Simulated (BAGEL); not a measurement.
# C3H4Se (SMILES [Se]=C1CC1) at RI-MP2/cc-pVDZ (density fitting with qzvpp-jkfit)

Aim: the energy change on altering one bond length of C3H4Se at RI-MP2/cc-pVDZ (density fitting with qzvpp-jkfit), from 2 runs. 

The calculation is run with BAGEL 1.2.2.

6 further runs of the same task are left out: 6 that didn't finish.

## Step 1: The system as given

C3H4Se: 8 atoms, total charge 0, spin state singlet. SMILES: `[Se]=C1CC1`. The shape is that of a PBE0-D4/def2-TZVP optimisation.

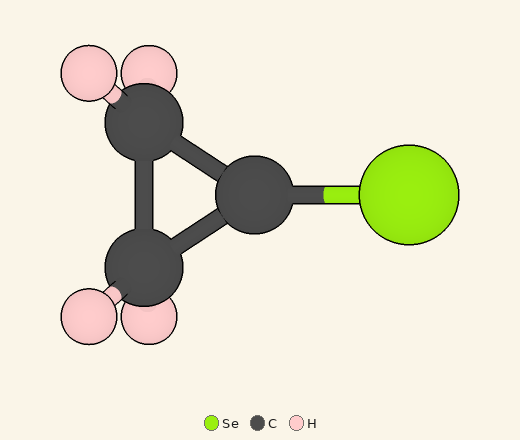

Viewed from a chosen angle; selenium green, carbon dark grey, hydrogen pink.

## Step 2: A single-point energy at RI-MP2/cc-pVDZ (density fitting with qzvpp-jkfit)

The input, calc.json:

```json
{ "bagel" : [

{
  "title" : "molecule",
  "basis" : "cc-pvdz.json",
  "df_basis" : "qzvpp-jkfit",
  "angstrom" : true,
  "geometry" : [
    { "atom" : "Se", "xyz" : [      -2.384600,       0.894600,      -0.390100 ] },
    { "atom" : "C", "xyz" : [      -0.779200,       0.290300,      -0.133000 ] },
    { "atom" : "C", "xyz" : [       0.570700,       0.525100,       0.361100 ] },
    { "atom" : "C", "xyz" : [       0.168100,      -0.808700,      -0.260700 ] },
    { "atom" : "H", "xyz" : [       0.720000,       0.571300,       1.435600 ] },
    { "atom" : "H", "xyz" : [       1.214500,       1.188900,      -0.208100 ] },
    { "atom" : "H", "xyz" : [       0.538200,      -1.050900,      -1.252400 ] },
    { "atom" : "H", "xyz" : [       0.044500,      -1.667700,       0.391900 ] }
  ]
},

{ "title" : "hf", "charge" : 0 },

{ "title" : "mp2", "charge" : 0, "ncore" : 12 }

]}
```

The basis set cc-pVDZ is read from a file made from the Basis Set Exchange's data (not shown).

Run with:

```bash
$ BAGEL_NUM_THREADS=1 BAGEL calc.json > calc.out
```

The program printed:

```text
* using 1 threads per process

  ===============================================================
  ===============================================================

  *** Geometry ***

  { "atom" : "Se", "xyz" : [     -4.506241,      1.690549,     -0.737182 ] },
  { "atom" : "C", "xyz" : [     -1.472475,      0.548587,     -0.251334 ] },
  { "atom" : "C", "xyz" : [      1.078467,      0.992295,      0.682380 ] },
  { "atom" : "C", "xyz" : [      0.317663,     -1.528222,     -0.492652 ] },
  { "atom" : "H", "xyz" : [      1.360603,      1.079601,      2.712891 ] },
  { "atom" : "H", "xyz" : [      2.295072,      2.246695,     -0.393252 ] },
  { "atom" : "H", "xyz" : [      1.017051,     -1.985913,     -2.366693 ] },
  { "atom" : "H", "xyz" : [      0.084093,     -3.151496,      0.740584 ] },

  Number of auxiliary basis functions:      563

  Since a DF basis is specified, we compute 2- and 3-index integrals:
    o Being stored without compression. Storage requirement is 0.036 GB

  Number of basis functions:       89
  Number of electrons      :       56

    * METHOD: MOLECULE                             0.36

  *** RHF ***

  === Nuclear Repulsion ===
   215.5382727344

      * DIIS with orbital gradients will be used.

  === RHF iteration (cc-pvdz.json) ===
      0      -2515.54395029          0.01343008           0.11
      1      -2515.63694810          0.00764610           0.10
      2      -2515.66665154          0.00214139           0.10
      3      -2515.66942843          0.00078797           0.10
      4      -2515.66983873          0.00015108           0.10
      5      -2515.66986215          0.00003715           0.10
      6      -2515.66986435          0.00001060           0.10
      7      -2515.66986462          0.00000476           0.10
      8      -2515.66986469          0.00000151           0.10
      9      -2515.66986470          0.00000048           0.10
     10      -2515.66986470          0.00000027           0.10
     11      -2515.66986470          0.00000007           0.10
     12      -2515.66986470          0.00000002           0.10
     13      -2515.66986470          0.00000000           0.10
    * SCF iteration converged.

    * Permanent dipole moment:
           (   -1.050940,     0.395487,    -0.168012) a.u.

    * METHOD: HF                                   1.67

  *** RHF ***

  === Nuclear Repulsion ===
   215.5382727344

      * DIIS with orbital gradients will be used.

  === RHF iteration (cc-pvdz.json) ===
      0      -2515.66986470          0.00000000           0.10
    * SCF iteration converged.

    * Permanent dipole moment:
           (   -1.050940,     0.395487,    -0.168012) a.u.

  === DF-MP2 calculation ===

    * freezing 12 orbitals
    * 3-index integral transformation done
    * assembly done

      MP2 correlation energy:   -0.5341652693      0.06

      MP2 total energy:       -2516.2040299662

    * METHOD: MP2                                  0.29

  ===============================================================
```

Run time: 2.5 s. Hardware: 1 thread of Arm Neoverse V1, shared host; peak memory 0.15 GiB.

## Step 3: The distorted shape

The input, input.json:

```json
{ "bagel": [

{
  "title": "molecule",
  "basis": "cc-pvdz.json",
  "df_basis": "qzvpp-jkfit",
  "angstrom": "true",
  "geometry": [
    { "atom": "Se", "xyz": [   -2.236285,    1.925365,   -1.173193 ] },
    { "atom": "C", "xyz": [   -0.630885,    1.321065,   -0.916093 ] },
    { "atom": "C", "xyz": [    0.719015,    1.555865,   -0.421993 ] },
    { "atom": "C", "xyz": [    0.316415,    0.222065,   -1.043793 ] },
    { "atom": "H", "xyz": [    0.868315,    1.602065,    0.652507 ] },
    { "atom": "H", "xyz": [    1.362815,    2.219665,   -0.991193 ] },
    { "atom": "H", "xyz": [    0.686515,   -0.020135,   -2.035493 ] },
    { "atom": "H", "xyz": [    0.044500,   -1.667700,    0.391900 ] }
  ]
},
{
  "title": "hf"
},
{
  "title": "mp2",
  "ncore": 12
}

]}
```

The basis set cc-pVDZ is read from a file made from the Basis Set Exchange's data (not shown).

Run with:

```bash
$ BAGEL_NUM_THREADS=1 BAGEL input.json > input.out
```

The program printed:

```text
* using 1 threads per process

  ===============================================================
  ===============================================================

  *** Geometry ***

  { "atom" : "Se", "xyz" : [     -4.225966,      3.638413,     -2.217013 ] },
  { "atom" : "C", "xyz" : [     -1.192200,      2.496451,     -1.731165 ] },
  { "atom" : "C", "xyz" : [      1.358741,      2.940159,     -0.797451 ] },
  { "atom" : "C", "xyz" : [      0.597938,      0.419642,     -1.972483 ] },
  { "atom" : "H", "xyz" : [      1.640878,      3.027464,      1.233060 ] },
  { "atom" : "H", "xyz" : [      2.575347,      4.194559,     -1.873083 ] },
  { "atom" : "H", "xyz" : [      1.297325,     -0.038050,     -3.846524 ] },
  { "atom" : "H", "xyz" : [      0.084093,     -3.151496,      0.740584 ] },

  Number of auxiliary basis functions:      563

  Since a DF basis is specified, we compute 2- and 3-index integrals:
    o Being stored without compression. Storage requirement is 0.036 GB

  Number of basis functions:       89
  Number of electrons      :       56

    * METHOD: MOLECULE                             0.36

  *** RHF ***

  === Nuclear Repulsion ===
   211.7557504637

      * DIIS with orbital gradients will be used.

  === RHF iteration (cc-pvdz.json) ===
      0      -2515.31263604          0.01357637           0.10
      1      -2515.39362074          0.01081765           0.10
      2      -2515.45607165          0.00218588           0.10
      3      -2515.46045203          0.00088506           0.10
      4      -2515.46121223          0.00028043           0.10
      5      -2515.46136177          0.00010378           0.10
      6      -2515.46138787          0.00006671           0.10
      7      -2515.46140174          0.00003233           0.10
      8      -2515.46140612          0.00002161           0.10
      9      -2515.46140872          0.00000991           0.10
     10      -2515.46140936          0.00000491           0.10
     11      -2515.46140945          0.00000296           0.10
     12      -2515.46140949          0.00000118           0.10
     13      -2515.46140950          0.00000050           0.10
     14      -2515.46140950          0.00000022           0.10
     15      -2515.46140950          0.00000013           0.10
     16      -2515.46140950          0.00000005           0.10
     17      -2515.46140950          0.00000002           0.10
     18      -2515.46140950          0.00000001           0.10
     19      -2515.46140950          0.00000001           0.10
    * SCF iteration converged.

    * Permanent dipole moment:
           (   -0.876720,    -0.331968,     0.141935) a.u.

    * METHOD: HF                                   2.29

  *** RHF ***

  === Nuclear Repulsion ===
   211.7557504637

      * DIIS with orbital gradients will be used.

  === RHF iteration (cc-pvdz.json) ===
      0      -2515.46140950          0.00000000           0.10
    * SCF iteration converged.

    * Permanent dipole moment:
           (   -0.876720,    -0.331968,     0.141935) a.u.

  === DF-MP2 calculation ===

    * freezing 12 orbitals
    * 3-index integral transformation done
    * assembly done

      MP2 correlation energy:   -0.5656101023      0.06

      MP2 total energy:       -2516.0270196014

    * METHOD: MP2                                  0.28

  ===============================================================
```

Run time: 3.3 s. Hardware: 1 thread of Arm Neoverse V1, shared host; peak memory 0.15 GiB.

## Step 4: Results

At RI-MP2/cc-pVDZ (density fitting with qzvpp-jkfit), 12 core orbitals frozen:

| quantity | value |
| --- | --- |
| first shape: total energy | -2516.20403 Eh |
| first shape: correlation energy (12 core orbitals frozen) | -534.2 mEh |
| distorted shape: total energy | -2516.02702 Eh |
| distorted shape: correlation energy (12 core orbitals frozen) | -565.6 mEh |
| energy change with the C4–H8 bond stretched from 1.086 to 2.389 Å | 4.817 eV |

What this shows: One bond (distorted shape) is far stretched, which a spin-restricted single reference describes badly; perturbation theory on it can break down and give far too much correlation. With the C4–H8 bond stretched from 1.086 to 2.389 Å the energy rises by 4.82 eV (111 kcal/mol). The first shape isn't relaxed at this level, so the change isn't measured from a minimum. A restricted reference can't describe the breaking bond well at this length.
